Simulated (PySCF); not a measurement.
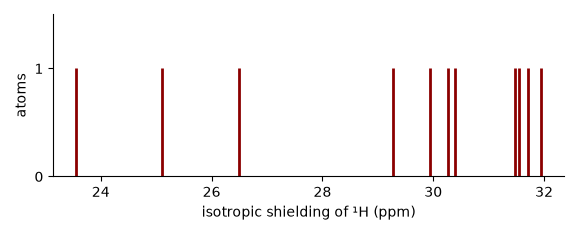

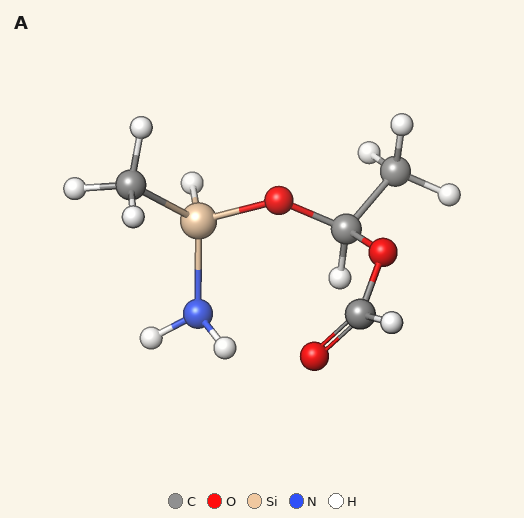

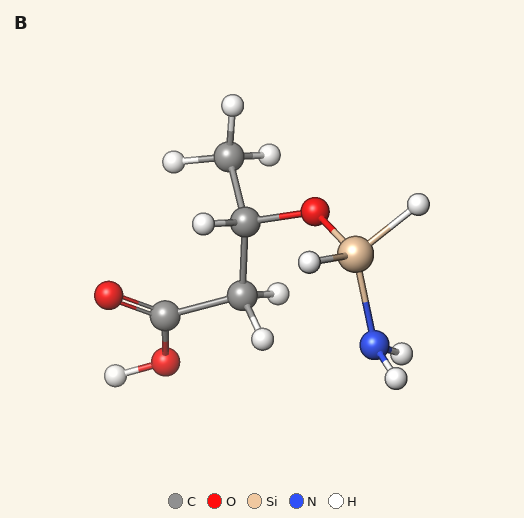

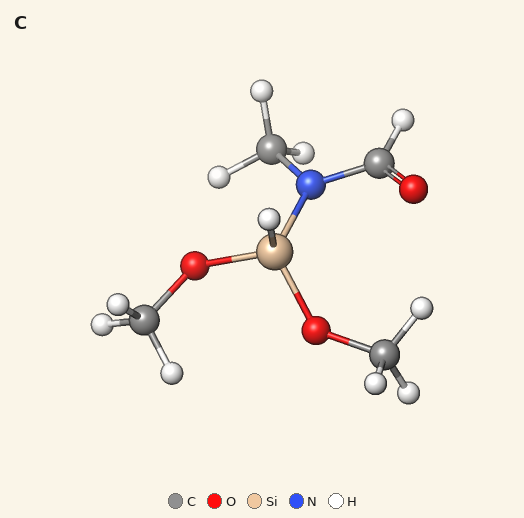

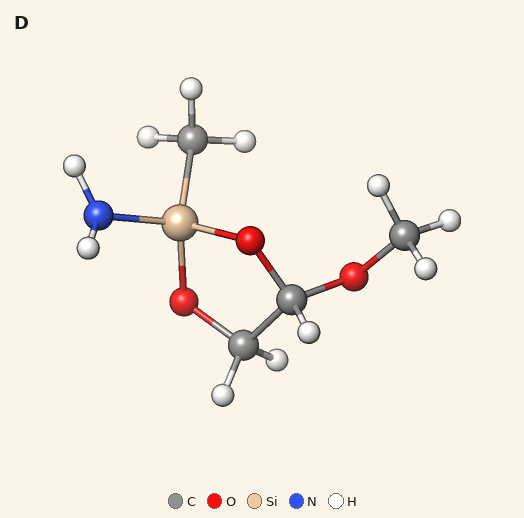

The sticks are computed shieldings of one of the molecules, for one fixed geometry (GFN2-xTB) with near-equal lines merged to their mean. Low shielding means a high chemical shift. Method: GIAO PBE0/pcSseg-1 NMR shielding, non-relativistic, gas phase (PySCF 2.14.0).

Question: Which molecule gives this pattern?

Answer: A, `C[C@@H](OC=O)O[Si@H](C)N`. Its 11 H atoms give lines at 23.56, 25.10, 26.49, 29.27, 29.94, 30.26, 30.39, 31.47, 31.55, 31.71, 31.94 ppm.

The geometry is semi-empirical. Around Si such bond lengths and angles can be off by a tenth of an ångström or more and by several degrees, and values that hang on the shape move with them.

Timing: 4 timed runs behind this (PBE0/pcSseg-1 NMR shielding; inputs of 20 atoms) needed 46 to 58 s of wall time each, on one thread of Arm Neoverse V1. The hosts were shared with other jobs.
